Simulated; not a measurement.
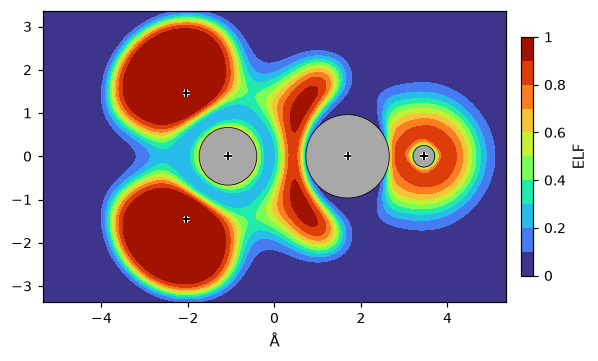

The ELF on a plane through atoms (crosses mark nuclei in the plane; grey discs cover the cores).

Method: isolated molecule in a Gaussian basis; Kohn-Sham density functional theory, functional PBE0.

Candidates:
A. CuFOTe
B. FH$_{2}$InMg
C. CH$_{2}$FLiO

Which system is this?

Answer. Candidate B: FH$_{2}$InMg on the molecular plane, which holds F, In, Mg and H. Mg–F (1.76 Å): the ELF peaks at about 0.85 in the valence shell of F, 0.6 Å from its nucleus, and is about 0.20 at the midpoint: a closed-shell, largely ionic contact. Mg–In (2.76 Å): the ELF peaks at about 0.85 in the valence shell of In, 1.5 Å from its nucleus, and drops to about 0.20 between the two atoms.

Timing: 3 timed runs behind this (inputs of 4 to 6 atoms) took 2.2 to 21 s of wall time each, on 2 threads of Arm Neoverse V1. The hosts were shared, so the times are rough. The program was a development build.
